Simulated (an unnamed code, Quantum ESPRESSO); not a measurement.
# Mode couplings of MgTl in the Bh ordering in a second program, part 2 of 3

Each step names its level of theory.

So far. Step 2 (Tight relaxation): The largest force is now zero by symmetry and the largest stress component 0.0019 GPa. Step 3 (Second program, ground state): With these potentials, mesh and smearing the cell is at 0.23 GPa. The relaxed cell has a = 3.466, c = 4.992 Å (conventional setting).

The structure was built from a prototype and need not be the compound's stable phase.

## (4) Phonons and couplings with ph.x: Fermi–Dirac smearing of 0.1 eV

Level of this step: DFT PBE, scalar-relativistic, plane waves, GBRV ultrasoft pseudopotentials (Quantum ESPRESSO).

ph.x gives each mode's frequency and linewidth; λ of a mode follows from Gaussian double-delta sums over the k mesh, here at four widths.

ph.in

```
phonons and couplings
 &inputph
    prefix='x',
    outdir='./tmp',
    tr2_ph=1.0d-15,
    fildyn='x.dyn',
    fildvscf='dvscf',
    ldisp=.true.,
    nq1=2,
    nq2=2,
    nq3=2,
    electron_phonon='simple',
    el_ph_ngauss=0,
    el_ph_sigma=0.00734986,
    el_ph_nsigma=4,
    alpha_mix(1)=0.5,
    amass(1)=24.305,
    amass(2)=204.38,
 /
```

The run is started by

```
$ OMP_NUM_THREADS=1 mpirun -n 4 ph.x -nk 4 -in ph.in > ph.x.log
```

The program printed:

```text
[banner, memory and clock lines left out]
Program PHONON v.7.5

     ./tmp/x.save/

     IMPORTANT: XC functional enforced from input :
     Exchange-correlation= PBE
                           (   1   4   3   4   0   0   0)
     Any further DFT definition will be discarded
     Please, verify this is what you really want

     G-vector sticks info

     Check: negative core charge=   -0.000001

     negative rho (up, down):  5.192E-02 0.000E+00
     Reading collected, re-writing distributed wavefunctions in ./tmp/

     Dynamical matrices for ( 2, 2, 2)  uniform grid of q-points
     (   4 q-points):
       N         xq(1)         xq(2)         xq(3)
       1   0.000000000   0.000000000   0.000000000
       2   0.000000000   0.000000000  -0.347126525
       3   0.000000501  -0.577350269   0.000000000
       4   0.000000501  -0.577350269  -0.347126525

     Number and degeneracy of irreps per q-point
       N         xq(1)         xq(2)         xq(3)   N irreps
Eigenvectors exchange needed    1    3
Eigenvectors exchange needed    3    4
       1   0.000000000   0.000000000   0.000000000       4
        2   2   1   1
       2   0.000000000   0.000000000  -0.347126525       4
        1   1   2   2
       3   0.000000501  -0.577350269   0.000000000       6
     No degeneracy
       4   0.000000501  -0.577350269  -0.347126525       6
     No degeneracy

     Saving dvscf to file. Distribute only q points, not irreducible representations.

     Calculation of q =    0.0000000   0.0000000   0.0000000

     phonons and couplings

     bravais-lattice index     =            0
     lattice parameter (alat)  =       6.5492  a.u.
     unit-cell volume          =     350.4155 (a.u.)^3
     number of atoms/cell      =            2
     number of atomic types    =            2
     kinetic-energy cut-off    =      52.0000  Ry
     charge density cut-off    =     416.0000  Ry
     convergence threshold     =      1.0E-15
     beta                      =       0.5000
     number of iterations used =            4
     Exchange-correlation= PBE
                           (   1   4   3   4   0   0   0)

     celldm(1)=    6.54923  celldm(2)=    0.00000  celldm(3)=    0.00000
     celldm(4)=    0.00000  celldm(5)=    0.00000  celldm(6)=    0.00000

     crystal axes: (cart. coord. in units of alat)
               a(1) = (  1.0000  0.0000  0.0000 )
               a(2) = ( -0.5000  0.8660  0.0000 )
               a(3) = (  0.0000  0.0000  1.4404 )

     reciprocal axes: (cart. coord. in units 2 pi/alat)
               b(1) = (  1.0000  0.5774 -0.0000 )
               b(2) = ( -0.0000  1.1547  0.0000 )
               b(3) = (  0.0000 -0.0000  0.6943 )

     Atoms inside the unit cell:

     Cartesian axes

     site n.  atom      mass           positions (alat units)
        1  Mg     24.3050   tau(    1) = (   -0.00000    0.57735    0.36010  )
        2  Tl    204.3800   tau(    2) = (    0.50000    0.28868    1.08030  )

     Computing dynamical matrix for
                    q = (   0.0000000   0.0000000   0.0000000 )

      7 Sym.Ops. (with q -> -q+G )

     G cutoff =  451.9744  (  50233 G-vectors)     FFT grid: ( 45, 45, 64)
     G cutoff =  225.9872  (  17743 G-vectors)  smooth grid: ( 32, 32, 48)

     number of k points=    36  Fermi-Dirac smearing, width (Ry)=  0.0073

     PseudoPot. # 1 for Mg read from file:
     ./pseudo/Mg.upf
     Pseudo is Ultrasoft, Zval = 10.0
     Using radial grid of  821 points,  7 beta functions with:
                l(1) =   0
                l(2) =   0
                l(3) =   0
                l(4) =   1
                l(5) =   1
                l(6) =   2
                l(7) =   2
     Q(r) pseudized with  8 coefficients,  rinner =    1.200   1.200   1.200
                                                       1.200   1.200

     PseudoPot. # 2 for Tl read from file:
     ./pseudo/Tl.upf
     Pseudo is Ultrasoft + core correction, Zval = 13.0
     Using radial grid of  899 points,  6 beta functions with:
                l(1) =   0
                l(2) =   0
                l(3) =   1
                l(4) =   1
                l(5) =   2
                l(6) =   2
     Q(r) pseudized with  6 coefficients,  rinner =    1.100   1.100   1.100
                                                       1.100   1.100

     Mode symmetry, C_3h (-6)   point group:

     Atomic displacements:
     There are    4 irreducible representations

     Representation     1      2 modes -  To be done

     Representation     2      2 modes -  To be done

     Representation     3      1 modes -  To be done

     Representation     4      1 modes -  To be done

     Alpha used in Ewald sum =   2.8000

     negative rho (up, down):  5.192E-02 0.000E+00

     Representation #   1 modes #   1   2

     Self-consistent Calculation

     Pert. #  1: Fermi energy shift (Ry) =     1.4456E-19    -5.0154E-37
     Pert. #  2: Fermi energy shift (Ry) =     1.4456E-19     0.0000E+00

      thresh= 1.000E-02 alpha_mix =  0.500 |ddv_scf|^2 =  8.994E-07

     Pert. #  1: Fermi energy shift (Ry) =    -7.2280E-20    -1.9592E-39
     Pert. #  2: Fermi energy shift (Ry) =    -2.1684E-19     0.0000E+00

      thresh= 9.484E-05 alpha_mix =  0.500 |ddv_scf|^2 =  1.868E-08

     Pert. #  1: Fermi energy shift (Ry) =    -3.6140E-20    -1.2245E-40
     Pert. #  2: Fermi energy shift (Ry) =    -1.8070E-19     5.5101E-40

      thresh= 1.367E-05 alpha_mix =  0.500 |ddv_scf|^2 =  9.789E-10

     Pert. #  1: Fermi energy shift (Ry) =    -7.2280E-20     1.2245E-40
     Pert. #  2: Fermi energy shift (Ry) =    -1.0842E-19    -6.1224E-41

      thresh= 3.129E-06 alpha_mix =  0.500 |ddv_scf|^2 =  4.198E-12

     Pert. #  1: Fermi energy shift (Ry) =     0.0000E+00     0.0000E+00
     Pert. #  2: Fermi energy shift (Ry) =    -1.0842E-19     3.8265E-42

      thresh= 2.049E-07 alpha_mix =  0.500 |ddv_scf|^2 =  1.691E-13

     Pert. #  1: Fermi energy shift (Ry) =    -7.2280E-20     7.6530E-42
     Pert. #  2: Fermi energy shift (Ry) =    -1.0842E-19     7.6530E-42

      thresh= 4.112E-08 alpha_mix =  0.500 |ddv_scf|^2 =  7.106E-15

     Pert. #  1: Fermi energy shift (Ry) =     0.0000E+00     3.8265E-42
     Pert. #  2: Fermi energy shift (Ry) =     0.0000E+00     0.0000E+00

      thresh= 8.430E-09 alpha_mix =  0.500 |ddv_scf|^2 =  1.848E-16

     End of self-consistent calculation

     Convergence has been achieved

     Representation #   2 modes #   3   4

     Self-consistent Calculation

     Pert. #  1: Fermi energy shift (Ry) =     2.3130E-18     2.0062E-36
     Pert. #  2: Fermi energy shift (Ry) =     3.4694E-18    -1.0031E-36

      thresh= 1.000E-02 alpha_mix =  0.500 |ddv_scf|^2 =  1.706E-06

[...]
1.100   1.100

     atomic species   valence    mass     pseudopotential
     Mg               10.00    24.30500     Mg( 1.00)
     Tl               13.00   204.38000     Tl( 1.00)

      6 Sym. Ops. (no inversion) found

   Cartesian axes

     site n.     atom                  positions (alat units)
         1        Mg     tau(   1) = (  -0.0000005   0.5773503   0.3600992  )
         2        Tl     tau(   2) = (   0.4999997   0.2886756   1.0802977  )

     number of k points=   204  Fermi-Dirac smearing, width (Ry)=  0.0073

     Number of k-points >= 100: set verbosity='high' to print them.

     Dense  grid:    50233 G-vectors     FFT dimensions: (  45,  45,  64)

     Smooth grid:    17743 G-vectors     FFT dimensions: (  32,  32,  48)

     Check: negative core charge=   -0.000001

     The potential is recalculated from file :
     ./tmp/_ph0/x.q_4/x.save/charge-density

     negative rho (up, down):  5.192E-02 0.000E+00
     Starting wfcs are   14 atomic +    7 random wfcs

     Band Structure Calculation
     Davidson diagonalization with overlap

     ethr =  4.35E-11,  avg # of iterations = 25.0

     End of band structure calculation

     Number of k-points >= 100: set verbosity='high' to print the bands.

     the Fermi energy is     8.3974 ev

     Writing config to output data dir ./tmp/_ph0/x.q_4/x.save/ :
     XML data file

     phonons and couplings

     bravais-lattice index     =            0
     lattice parameter (alat)  =       6.5492  a.u.
     unit-cell volume          =     350.4155 (a.u.)^3
     number of atoms/cell      =            2
     number of atomic types    =            2
     kinetic-energy cut-off    =      52.0000  Ry
     charge density cut-off    =     416.0000  Ry
     convergence threshold     =      1.0E-15
     beta                      =       0.5000
     number of iterations used =            4
     Exchange-correlation= PBE
                           (   1   4   3   4   0   0   0)

     celldm(1)=    6.54923  celldm(2)=    0.00000  celldm(3)=    0.00000
     celldm(4)=    0.00000  celldm(5)=    0.00000  celldm(6)=    0.00000

     crystal axes: (cart. coord. in units of alat)
               a(1) = (  1.0000  0.0000  0.0000 )
               a(2) = ( -0.5000  0.8660  0.0000 )
               a(3) = (  0.0000  0.0000  1.4404 )

     reciprocal axes: (cart. coord. in units 2 pi/alat)
               b(1) = (  1.0000  0.5774 -0.0000 )
               b(2) = ( -0.0000  1.1547  0.0000 )
               b(3) = (  0.0000 -0.0000  0.6943 )

     Atoms inside the unit cell:

     Cartesian axes

     site n.  atom      mass           positions (alat units)
        1  Mg     24.3050   tau(    1) = (   -0.00000    0.57735    0.36010  )
        2  Tl    204.3800   tau(    2) = (    0.50000    0.28868    1.08030  )

     Computing dynamical matrix for
                    q = (   0.0000005  -0.5773503  -0.3471265 )

      3 Sym.Ops. (with q -> -q+G )

     G cutoff =  451.9744  (  50233 G-vectors)     FFT grid: ( 45, 45, 64)
     G cutoff =  225.9872  (  17743 G-vectors)  smooth grid: ( 32, 32, 48)

     number of k points=   204  Fermi-Dirac smearing, width (Ry)=  0.0073

     PseudoPot. # 1 for Mg read from file:
     ./pseudo/Mg.upf
     Pseudo is Ultrasoft, Zval = 10.0
     Using radial grid of  821 points,  7 beta functions with:
[...]
l(6) =   2
                l(7) =   2
     Q(r) pseudized with  8 coefficients,  rinner =    1.200   1.200   1.200
                                                       1.200   1.200

     PseudoPot. # 2 for Tl read from file:
     ./pseudo/Tl.upf
     Pseudo is Ultrasoft + core correction, Zval = 13.0
     Using radial grid of  899 points,  6 beta functions with:
                l(1) =   0
                l(2) =   0
                l(3) =   1
                l(4) =   1
                l(5) =   2
                l(6) =   2
     Q(r) pseudized with  6 coefficients,  rinner =    1.100   1.100   1.100
                                                       1.100   1.100

     Atomic displacements:
     There are    6 irreducible representations

     Representation     1      1 modes -  To be done

     Representation     2      1 modes -  To be done

     Representation     3      1 modes -  To be done

     Representation     4      1 modes -  To be done

     Representation     5      1 modes -  To be done

     Representation     6      1 modes -  To be done

     Alpha used in Ewald sum =   2.8000

     negative rho (up, down):  5.192E-02 0.000E+00

     Representation #   1 mode #   1

     Self-consistent Calculation

[...]
End of self-consistent calculation

     Convergence has been achieved

     Representation #   2 mode #   2

     Self-consistent Calculation

[...]
End of self-consistent calculation

     Convergence has been achieved

     Representation #   3 mode #   3

     Self-consistent Calculation

[...]
End of self-consistent calculation

     Convergence has been achieved

     Representation #   4 mode #   4

     Self-consistent Calculation

[...]
End of self-consistent calculation

     Convergence has been achieved

     Representation #   5 mode #   5

     Self-consistent Calculation

[...]
End of self-consistent calculation

     Convergence has been achieved

     Representation #   6 mode #   6

     Self-consistent Calculation

[...]
thresh= 3.357E-04 alpha_mix =  0.500 |ddv_scf|^2 =  1.885E-08

      thresh= 1.373E-05 alpha_mix =  0.500 |ddv_scf|^2 =  2.569E-09

      thresh= 5.069E-06 alpha_mix =  0.500 |ddv_scf|^2 =  3.149E-10

      thresh= 1.775E-06 alpha_mix =  0.500 |ddv_scf|^2 =  1.322E-11

      thresh= 3.636E-07 alpha_mix =  0.500 |ddv_scf|^2 =  7.286E-13

      thresh= 8.536E-08 alpha_mix =  0.500 |ddv_scf|^2 =  6.782E-14

      thresh= 2.604E-08 alpha_mix =  0.500 |ddv_scf|^2 =  4.551E-15

      thresh= 6.746E-09 alpha_mix =  0.500 |ddv_scf|^2 =  3.357E-16

     End of self-consistent calculation

     Convergence has been achieved

     Number of q in the star =    3
     List of q in the star:
          1   0.000000501  -0.577350269  -0.347126525
          2  -0.500000251   0.288674700  -0.347126525
          3   0.499999749   0.288675569  -0.347126525

     Diagonalizing the dynamical matrix

     q = (    0.000000501  -0.577350269  -0.347126525 )

 **************************************************************************
     freq (    1) =       1.337359 [THz] =      44.609508 [cm-1]
     freq (    2) =       1.505329 [THz] =      50.212385 [cm-1]
     freq (    3) =       2.037474 [THz] =      67.962827 [cm-1]
     freq (    4) =       3.164239 [THz] =     105.547655 [cm-1]
     freq (    5) =       4.923977 [THz] =     164.246201 [cm-1]
     freq (    6) =       5.205723 [THz] =     173.644215 [cm-1]
 **************************************************************************

     Gaussian Broadening:   0.007 Ry, ngauss=   0
     DOS =  1.496271 states/spin/Ry/Unit Cell at Ef=  8.449286 eV
     double delta at Ef =  0.000467
[...]
Gaussian Broadening:   0.015 Ry, ngauss=   0
     DOS =  2.802624 states/spin/Ry/Unit Cell at Ef=  8.405688 eV
     double delta at Ef =  3.992165
[...]
Gaussian Broadening:   0.022 Ry, ngauss=   0
     DOS =  3.817970 states/spin/Ry/Unit Cell at Ef=  8.390726 eV
     double delta at Ef = 23.090549
[...]
lambda(    5)=  0.0435   gamma=    3.84 GHz
     lambda(    6)=  0.0147   gamma=    1.46 GHz

     Gaussian Broadening:   0.029 Ry, ngauss=   0
     DOS =  4.490219 states/spin/Ry/Unit Cell at Ef=  8.380957 eV
     double delta at Ef = 39.457681
     lambda(    1)=  0.0903   gamma=    0.69 GHz
     lambda(    2)=  0.0822   gamma=    0.80 GHz
     lambda(    3)=  0.1030   gamma=    1.83 GHz
     lambda(    4)=  0.0555   gamma=    2.38 GHz
     lambda(    5)=  0.0674   gamma=    7.00 GHz
     lambda(    6)=  0.0236   gamma=    2.74 GHz
```

Numbers from this step:

- highest frequency, solved or plainly interpolated: 189.2 cm⁻¹
- omega log against width: 14.87, 10.89, 9.543, 9.176 meV, at widths 0.1 to 0.4 eV

As ph.x prints them, no sum rule imposed; at the zone centre the sum is no linewidth. Double-delta sums:

```tsv
q1	q2	q3	star	mode	omega (meV)	lambda_q, sigma 0.1 eV	lambda_q, sigma 0.2 eV	lambda_q, sigma 0.3 eV	lambda_q, sigma 0.4 eV	half width at sigma 0.2 (meV)
0	0	0	1	1	0.4568	0	0	0	0	3.31e-4
0	0	0	1	2	0.9066	0	0	0	0	2.07e-4
0	0	0	1	3	0.9066	0	0	0	0	2.07e-4
0	0	0	1	4	10.15	0.0338	0.0327	0.0333	0.0331	0.002192
0	0	0	1	5	10.15	0.0338	0.0327	0.0333	0.0331	0.002192
0	0	0	1	6	23.46	0	0.0014	0.0021	0.0021	4.96e-4
0	0	0.5	1	1	3.613	0.0055	0.3877	0.4335	0.3696	0.003267
0	0	0.5	1	2	3.613	0.0055	0.3877	0.4335	0.3696	0.003267
0	0	0.5	1	3	8.017	0.0028	0.0693	0.0833	0.0764	0.002895
0	0	0.5	1	4	8.947	9.00e-4	0.022	0.0238	0.0192	0.001158
0	0	0.5	1	5	8.947	9.00e-4	0.022	0.0238	0.0192	0.001158
0	0	0.5	1	6	19.31	0.0075	0.5306	0.5845	0.4764	0.1281
0	0.5	0	3	1	5.118	0	0.0099	0.0603	0.1117	1.65e-4
0	0.5	0	3	2	6.208	0	0.0469	0.1752	0.2077	0.001158
0	0.5	0	3	3	9.802	0.5136	0.1894	0.1449	0.1336	0.01179
0	0.5	0	3	4	14.52	0	8.00e-4	0.0046	0.0082	8.27e-5
0	0.5	0	3	5	19.14	0.8683	0.4441	0.3256	0.2691	0.1053
0	0.5	0	3	6	19.65	0	0.0128	0.0502	0.0578	0.003184
0	0.5	0.5	3	1	5.531	0	0.0184	0.0679	0.0903	3.72e-4
0	0.5	0.5	3	2	6.226	0	0.008	0.0471	0.0822	2.07e-4
0	0.5	0.5	3	3	8.426	0	0.0141	0.067	0.103	6.62e-4
0	0.5	0.5	3	4	13.09	0	0.0118	0.0442	0.0555	0.001323
0	0.5	0.5	3	5	20.36	0	0.0102	0.0435	0.0674	0.00273
0	0.5	0.5	3	6	21.53	0	0.0028	0.0147	0.0236	8.27e-4
```

Mean over the q mesh without its centre; few wavevectors enter, so none of the widths can be taken as converged. Table of coupling constant λ, lambda by Gaussian width:

```tsv
Gaussian width (eV)	coupling constant λ, lambda
0.100	0.596
0.200	0.532
0.300	0.674
0.400	0.709
```

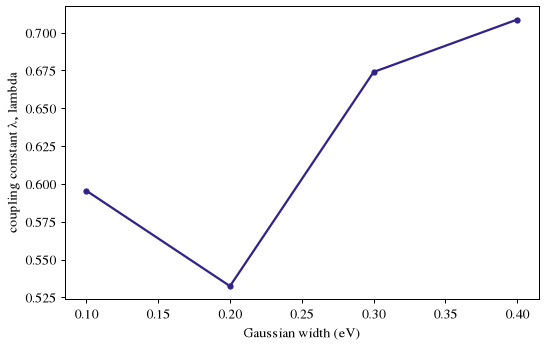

Coupling constant λ, lambda, plotted against Gaussian width.

λ runs from 0.596 at 0.1 eV to 0.709 at 0.4 eV.

[end of part 2 of 3]

[Logs are printed without paths, hosts, clocks, repeated set-up lines and the standing remarks that a program may print on its own settings, such as how far it seeks lower states.]

[Hosts, paths, dates, database ids (printed as entryN), source tags and the programs' standing remarks are cut or masked in the printed files.]
